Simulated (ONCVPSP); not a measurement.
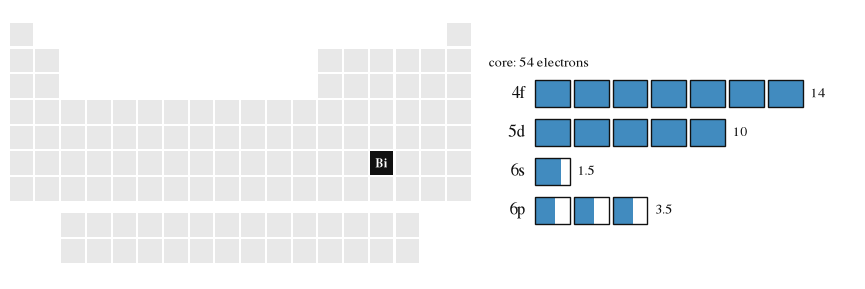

Figure 1. Left, the place of bismuth in the periodic table; right, the valence shells of the reference configuration: a box for each of the 2l + 1 orbitals, shaded by the share of the shell that is filled, with the electron count at the right.

# Run report: Bi, pseudopotential generation

System: bismuth (Bi, Z = 83), core [Xe], reference valence 4f14 5d10 6s1.5 6p3.5, valence charge 29.
Method: ONCV potential, LDA (Perdew-Wang 92), scalar-relativistic, made with ONCVPSP 4.0.1.

## What the run reported

- outcome: ended with an error
- hardware: 1 CPU thread, shared host

## Diagnosis

The generator stopped with the message “optimize: ERROR ps0norm > uunorm, code will stop”. In words: the continuity conditions at rc already need more norm inside rc than the all-electron wave has, so norm conservation cannot be met. It was at work on the s channel when it stopped.

## Input
```
# ATOM AND REFERENCE CONFIGURATION
# atsym  z   nc   nv     iexc    psfile
  Bi 83.00   11    4  -001012      upf
#
#   n    l    f
    1    0    2.00
    2    0    2.00
    2    1    6.00
    3    0    2.00
    3    1    6.00
    3    2   10.00
    4    0    2.00
    4    1    6.00
    4    2   10.00
    5    0    2.00
    5    1    6.00
    4    3   14.00
    5    2   10.00
    6    0    1.50
    6    1    3.50
#
# PSEUDOPOTENTIAL AND OPTIMIZATION
# lmax
    3
#
#   l,   rc,      ep,       ncon, nbas, qcut
    0    1.50    0.00    4    7    4.50
    1    2.40    0.00    4    8    3.60
    2    1.30    0.00    4    7    6.40
    3    0.70    0.00    3    7   24.60
#
# LOCAL POTENTIAL
# lloc, lpopt,  rc(5),   dvloc0
    4    5    0.60    1.00
#
# VANDERBILT-KLEINMAN-BYLANDER PROJECTORs
# l, nproj, debl
    0    1    1.30
    1    2    1.30
    2    2    1.10
    3    2    3.50
#
# MODEL CORE CHARGE
# icmod, fcfact, rcfact
    0    0.00    0.00
#
# LOG DERIVATIVE ANALYSIS
# epsh1, epsh2, depsh
   -7.00    5.00    0.04
#
# OUTPUT GRID
# rlmax, drl
    6.00    0.01
#
# TEST CONFIGURATIONS
# ncnf
    4
# nvcnf
#   n    l    f
    4
    4    3   14.00
    5    2   10.00
    6    0    2.00
    6    1    3.00
#
    4
    4    3   14.00
    5    2   10.00
    6    0    2.00
    6    1    2.00
#
    4
    4    3   14.00
    5    2   10.00
    6    0    2.00
    6    1    1.00
#
    4
    4    3   14.00
    5    2   10.00
    6    0    2.00
    6    1    0.00
#
```

Command:
```bash
oncvpsp.x < Bi.dat > Bi.out
```

## Log (extracts)
```
ONCVPSP  (Optimized Norm-Conservinng Vanderbilt PSeudopotential)
scalar-relativistic version 4.0.1

#   n    l    f        energy (Ha)
    1    0    2.00    -3.3301856E+03
    2    0    2.00    -5.9841415E+02
    2    1    6.00    -5.1198846E+02
    3    0    2.00    -1.4446169E+02
    3    1    6.00    -1.1977990E+02
    3    2   10.00    -9.4981029E+01
    4    0    2.00    -3.3154453E+01
    4    1    6.00    -2.5067390E+01
    4    2   10.00    -1.5831216E+01
    5    0    2.00    -5.8398727E+00
    5    1    6.00    -3.5586180E+00
    4    3   14.00    -5.6535059E+00
    5    2   10.00    -1.0292350E+00
    6    0    1.50    -5.6181203E-01
    6    1    3.50    -1.8754028E-01

Reference configufation results
  iterations    22
  all-electron total energy (Ha)   -2.15191254D+04

Begin loop to  construct optimized pseudo wave functions
and semi-local pseudopoentials for all angular momenta

Calculating optimized projector #   1

 for l=   0

    Fraction of norm inside rc  0.165183
    Optimizing pswf for qcut=   4.50 a_B^-1,  ecut=  10.12 Ha

optimize: ERROR ps0norm > uunorm, code will stop
```

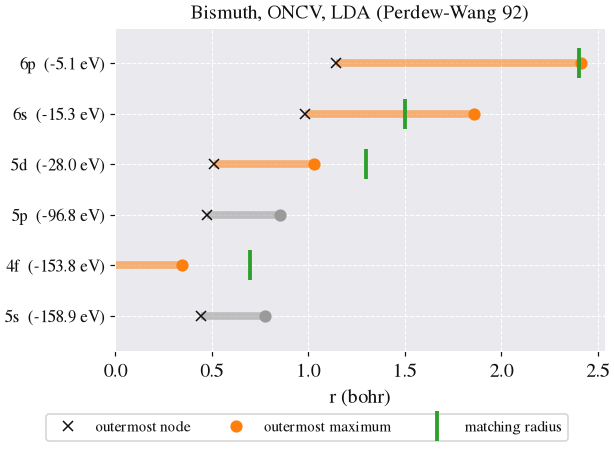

Figure 2. Outer shells of the all-electron reference atom: each bar runs from the outermost node (or the nucleus) to the outermost maximum of u(r); the tick is the radius chosen for the pseudo-wave. Shells without a tick have no pseudo-wave of their own. Levels, nodes and maxima are from ld1.x, scalar-relativistic.

- Radii against the shells: 4f: 0.70 bohr, outside the maximum; 5d: 1.30 bohr, outside the maximum; 6s: 1.50 bohr, between node and maximum; 6p: 2.40 bohr, between node and maximum.

The ONCVPSP run behind this lasted 0.26 s of wall time on one thread (processor not recorded).
